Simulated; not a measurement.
# Zn/BeO/Ru: conductance against the thickness of the layer, part 6 of 6

How fast does the current through Zn/BeO/Ru fall with each added layer? The lower electrode is Zn hcp(0001), the upper one Ru hcp(0001); the barrier is BeO wurtzite(0001) (whole bilayers). In the first transport cell, after relaxation, the nearest pair of electrode and barrier is Zn–O at 2.13 Å, along the normal, at the lower face and Ru–Be at 2.68 Å, along the normal, at the upper one. All share a net of side 2.685 Å, which strains the lower electrode by +0.9 %, the upper one by -1.3 % and the barrier by -0.9 %, against typed lattice constants near PBE's. The first steps treat the bulk electrodes alone.

PBE DFT, plane waves, PAW files (the session's first sound run).

So far, transmission at the Fermi level (a spin, zone mean): step 5 (T(E) of the junction) 2.4e-4; step 6 (conductance on a fine mesh, atomic planes in the barrier 4, gap between the …) 0.0160; step 7 (conductance, 30 atoms) 2.0e-4; step 11 (a check of the settings, 30 atoms) 2.4e-4. Also channels of the lower lead: step 5 0.701; step 7 0.661; step 11 0.701.

## (12) The same cell, other settings, 26 atoms

This step: PBE DFT, plane waves, PAW files; ballistic transmission by layer matching between semi-infinite leads; changed: output.transmission.leads = null, output.transmission.temperature = 150.0.

System of this step: Zn/BeO/Ru. The cell holds 26 atoms: 11 Zn, 2 O, 2 Be and 11 Ru. Cell: a = 2.685 Å, b = 2.685 Å, c = 68.063 Å, α = 90.0°, β = 90.0°, γ = 120.0°. Regions: left electrode, 11 atoms (11 Zn); barrier, 4 atoms (2 O and 2 Be); right electrode, 11 atoms (11 Ru). Vacuum lies along c.

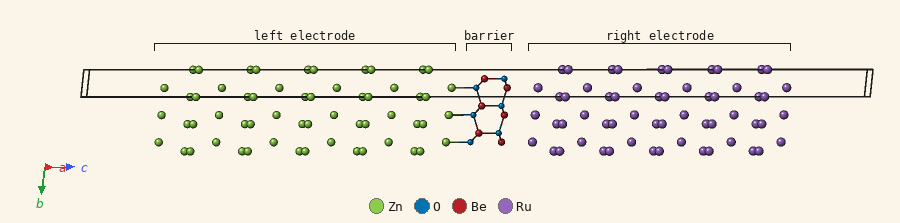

The cell of this step (zinc green, oxygen blue, beryllium red, ruthenium purple). 1×3×1 cells are drawn. Some periodic images of atoms are drawn too.

This run repeats an earlier one, its twin (the conductance run, 4 atomic planes between the electrodes), with two settings changed (output.transmission.leads, output.transmission.temperature; files written aside). It is meant to test whether the program finds a usable lead, or takes the one named and how the leads' temperature enters. Where the input is shown as a difference, that is against the step before, not the twin.

Contents of input.yaml:

```yaml
crystal:
  lattice:
    - [2.685, 0.0, 0.0]
    - [-1.3425, 2.3252782092, 0.0]
    - [0.0, 0.0, 68.0633785028]
  atoms:
    - { symbol: Zn, position: [0.33333333, 0.66666667, 0.1028453208] }
    - { symbol: Zn, position: [0.0, 0.0, 0.1395258926] }
    - { symbol: Zn, position: [0.33333333, 0.66666667, 0.1762064643] }
    - { symbol: Zn, position: [0.0, 0.0, 0.212887036] }
    - { symbol: Zn, position: [0.33333333, 0.66666667, 0.2495676077] }
    - { symbol: Zn, position: [0.0, 0.0, 0.2862481795] }
    - { symbol: Zn, position: [0.33333333, 0.66666667, 0.3229287512] }
    - { symbol: Zn, position: [0.0, 0.0, 0.3596093229] }
    - { symbol: Zn, position: [0.33333333, 0.66666667, 0.3962898946] }
    - { symbol: Zn, position: [0.0, 0.0, 0.4329704664] }
    - { symbol: Zn, position: [0.33333333, 0.66666667, 0.4694652547] }
    - { symbol: O, position: [0.33333333, 0.66666667, 0.5008010062] }
    - { symbol: Be, position: [0.66666667, 0.33333333, 0.5078468937] }
    - { symbol: O, position: [0.66666667, 0.33333333, 0.5331630817] }
    - { symbol: Be, position: [0.33333333, 0.66666667, 0.5403683804] }
    - { symbol: Ru, position: [0.33333333, 0.66666667, 0.5798053211] }
    - { symbol: Ru, position: [0.0, 0.0, 0.6109992233] }
    - { symbol: Ru, position: [0.33333333, 0.66666667, 0.642794274] }
    - { symbol: Ru, position: [0.0, 0.0, 0.6745893246] }
    - { symbol: Ru, position: [0.33333333, 0.66666667, 0.7063843753] }
    - { symbol: Ru, position: [0.0, 0.0, 0.7381794259] }
    - { symbol: Ru, position: [0.33333333, 0.66666667, 0.7699744766] }
    - { symbol: Ru, position: [0.0, 0.0, 0.8017695272] }
    - { symbol: Ru, position: [0.33333333, 0.66666667, 0.8335645779] }
    - { symbol: Ru, position: [0.0, 0.0, 0.8653596285] }
    - { symbol: Ru, position: [0.33333333, 0.66666667, 0.8971546792] }
kpoints:
  mp_grid: { grid: [12, 12, 1] }
scf:
  occupations: { method: fermi_dirac, width: 0.1 }
  max_iter: 150
hamiltonian:
  xc: pbe
output:
  transmission:
    kmesh: [36, 36]
    e_range: [-0.26, 0.27]
    de: 0.0375
    temperature: 150.0
```

Command:

```sh
$ dft run input.yaml --threads 4 --pin off --max-ram 10240MiB --backend cpu --events-out ev --progress --plain --runs-dir out
```

Numbers of over 12 decimals in the logs are rounded to 6 here.

Output:

```text
[...]
Crystal: 26 atoms, lattice volume = 424.945 Å³
Basis set: ecut = 420 eV, 8441 PW (Γ)
Bands: 195, of which v1, the nominal top of the filled ones, is band 162 counted from 1 (161 counted from 0)
Symmetry: 6 space group operations
[...]
k-points: 19 of 144 (time reversal used)
[...]
SCF iter   1: F=—  HF=-102500.393243 eV  |F-HF|=—  |Δ(HF+E_count)|=         —  Δρ=2.89e-2  dr2=9.94e2  ethr=1.77e-3  ⟨swp⟩=8.8  Hψ=17929  notcnv=0  defer=38
[...]
SCF iter  11: F=-102498.305312 eV  HF=-102498.305312 eV  |F-HF|=7.37e-8  |Δ(HF+E_count)|=   6.08e-8  Δρ=2.36e-6  dr2=7.80e-8  ethr=3.09e-11  ⟨swp⟩=12.8  Hψ=18778  notcnv=0
SCF 1 converged in 11 iterations: F = -102498.305312 eV  dr2 = 7.80e-8
[...]
transmission: 1804 of 18034 steps passed
transmission: 3608 of 18034 steps passed
[...]
transmission: 18034 of 18034 steps passed
SCF converged after 11 iterations
Free energy (F): -102498.305312 eV
[...]
Internal energy: -102497.873049 eV  (E = F + TS)
E sigma→0 (E₀):  -102498.089181 eV
Entropy (-TS):   -0.432263 eV (-16.626 meV/atom)
Fermi energy:    12.368927 eV
[...]
--- Band table (eV; the first three rows and the last of 19) ---
  k-point 0: bands = [... 158 lower, 10.4324, 10.7619, 11.0942, 11.1964, 11.1964, 11.4603, 11.4603, 11.5985, ... 29 higher]
  k-point 1: bands = [... 158 lower, 10.6155, 10.7171, 10.9506, 11.0718, 11.1101, 11.2262, 11.3666, 11.3981, ... 29 higher]
  k-point 2: bands = [... 158 lower, 10.6881, 10.8435, 10.8625, 10.9116, 11.0629, 11.1286, 11.1908, 11.3590, ... 29 higher]
  k-point 18: bands = [... 158 lower, 12.8944, 12.9407, 12.9574, 12.9676, 13.0793, 13.1279, 13.2961, 13.3294, ... 29 higher]
--- Transmission ---
  basis      : 55 plane waves across, 101 finite elements along
  points     : 127, standing for a mesh of 36 x 36
[...]
channels       : 6.612654e-1 a spin
[...]
slowest decay  : 0.0098 /Å at (0.2500, 0.1111)
[...]
channels       : 1.334877e0 a spin
[...]
slowest decay  : 0.0554 /Å at (0.2778, 0.0556)
  junction   : crystal 0 to crystal 1, 18.93 to 47.69 Å
    transmission   : 1.601338e-2 a spin
[...]
junction   : crystal 0 to crystal 0, 18.93 to 82.00 Å
    transmission   : 2.678511e-10 a spin
[...]
junction   : crystal 1 to crystal 0, 52.02 to 82.00 Å
    transmission   : 3.828705e-10 a spin
[...]
junction   : crystal 1 to crystal 1, 52.02 to 115.76 Å
    transmission   : 3.786668e-10 a spin
[...]
```

It took 3.1 min on 4 threads of Arm Neoverse V2, shared host; peak memory 2.6 GiB.

This number moved little. The transmission at the Fermi level, both spins, is 0.0320 against 0.0320 in the twin: no change within 1 %.

## (13) What came out

```json
{"1/G at 7.51 Å gap": "0.0433 Ω um²", "1/G at 16.4 Å gap": "172 Ω um²", "decay constant β": "0.94 Å⁻¹"}
```

**Reading.** A fit of ln G against d gives β = 0.94 Å⁻¹, and step by step the slopes are 0.99 and 0.88 Å⁻¹. They agree within a fifth, so G falls as one exponential, by a factor of ten every 2.4 Å. At the Fermi level the layers of the barrier in the wide-window run (8 planes) hold from 1.9e-4 to 0.065 states an eV and atom. A semilocal functional narrows gaps, which tends to make the decay too slow. The program's largest error estimate on these conductances is 38 %, from the mesh across the current, in the run that gave 5.8e9 S/m². In 3 of these 3 runs a lead's potential steps by more than 25 meV, which the program flags as too much. No spin-orbit coupling, phonons, disorder or image charges enter; the interfaces are ordered, one cell wide and lattice-matched by strain. Semilocal gaps are too small, which can bring a band edge of the barrier nearer to the Fermi level than it is.

[Logs are printed without paths, hosts, clocks, repeated set-up lines and the standing remarks that a program may print on its own settings, such as how far it seeks lower states.]

[Hosts, paths, dates, database ids (printed as entryN), source tags and the programs' standing remarks are cut or masked in the printed files.]
